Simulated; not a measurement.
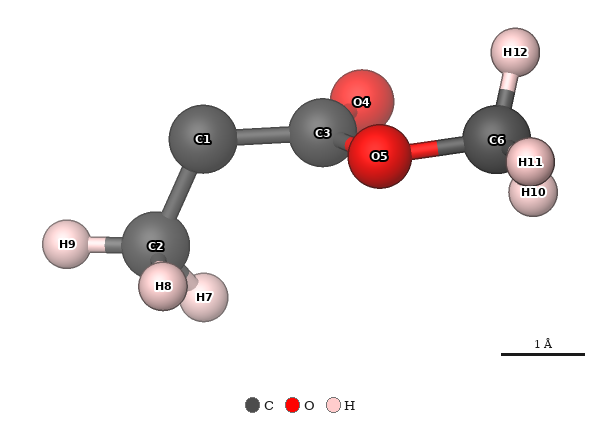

**Figure 1.** The input geometry (ball-and-stick view, seen at a tilt; atoms are numbered from 1 in the order of the input).

**Run report: C4H6O2, single-point calculation**

- system: C4H6O2
- method: wB97M-V/def2-SVP, RKS

The geometry was optimised with wB97X-V/def2-SVP.

### Input
```yaml
basis:
  gaussian:
    orbitals: def2-SVP
crystal:
  periodic: [false, false, false]
  atoms:
    - symbol: C
      position_ang: [-0.375991, 0.215854, 1.036972]
    - symbol: C
      position_ang: [-0.991105, -1.085413, 1.284063]
    - symbol: C
      position_ang: [0.341774, 0.318528, -0.219750]
    - symbol: O
      position_ang: [-0.263593, 0.694387, -1.201769]
    - symbol: O
      position_ang: [1.650600, 0.051710, -0.167720]
    - symbol: C
      position_ang: [2.372965, 0.279077, -1.379708]
    - symbol: H
      position_ang: [-1.237630, -1.703508, 0.400250]
    - symbol: H
      position_ang: [-0.105470, -1.566089, 1.772320]
    - symbol: H
      position_ang: [-1.797765, -1.086473, 2.032490]
    - symbol: H
      position_ang: [1.984400, -0.354709, -2.191805]
    - symbol: H
      position_ang: [3.417674, 0.022686, -1.162632]
    - symbol: H
      position_ang: [2.293751, 1.333901, -1.684661]
hamiltonian:
  xc: {name: wB97M-V}
```

Launched with:
```bash
dft run input.yaml --threads 8 --pin off --max-ram 17400MiB --events-out events.jsonl --progress --plain --runs-dir runs
```

### Output
```
Functional definition: wB97M-V
  name "wB97M-V"
  parameter omega = 0.3/bohr
  parameter cx = 0.15
  parameter cx01 = 1.007
  parameter cx10 = 0.259
  parameter css00 = 0.443
  parameter css04 = -1.437
  parameter css10 = -4.535
  parameter css20 = -3.390
  parameter css43 = 4.278
  parameter cos00 = 1.000
  parameter cos10 = 1.358
  parameter cos20 = 2.924
  parameter cos21 = -8.812
  parameter cos60 = -1.390
  parameter cos61 = 9.142
  parameter b = 6.0
  parameter c = 0.01
  gx(w, u) = 1 - cx + cx01*u + cx10*w
  gss(w, u) = css00 + css04*u^4 + css10*w + css20*w^2 + css43*w^4*u^3
  gos(w, u) = cos00 + cos10*w + (cos20 + cos21*u)*w^2 + (cos60 + cos61*u)*w^6
  exchange = spin_sum(e_x_unif_sr(omega)*gx(b97_w, b97_u_x)) + cx*exact_x_sr(omega) + exact_x_lr(omega)
  correlation = spin_sum(e_c_pw_mod_same_spin*gss(b97_w, b97_u_same))
      + integral(e_c_pw_mod_opposite_spin*gos(b97_w_opposite, b97_u_opposite)) + vv10(b, c)
1266 factors; their error is unknown
284 factors; integrals over basis functions are off by at most 9.1e-6 eV
mean field evaluation 1: about -8322.3700 eV, gradient 4.7e1 eV
mean field evaluation 2: about -8321.6115 eV, gradient 5.6e1 eV
mean field evaluation 4: about -8326.8334 eV, gradient 2.8e0 eV
mean field evaluation 8: about -8326.8555 eV, gradient 8.9e-2 eV
mean field evaluation 16: about -8326.8256 eV, gradient 2.1e-4 eV
mean field -8326.82558360 eV, -306.0051960721 hartree, gradient 6.5e-5 eV, S^2 0.000000; 0 other end points of the search recorded, 0 dependent functions left out
reference -8326.82562357 eV, -306.0051975411 hartree; 23, 23 occupied and 91, 91 virtual orbitals, 1266 factors
Total energy: -8326.82562357 eV, -306.0051975411 hartree
```

### Key numbers

- outcome: converged
- total energy: −306.005198 hartree
- basis functions: 114
- SCF solution under orbital rotations: stable
- hardware: 8 threads of Arm Neoverse V2, 24 GiB of memory available, shared host
- wall time: 2.1 s (CPU time 15 s)
- peak memory: 0.31 GiB
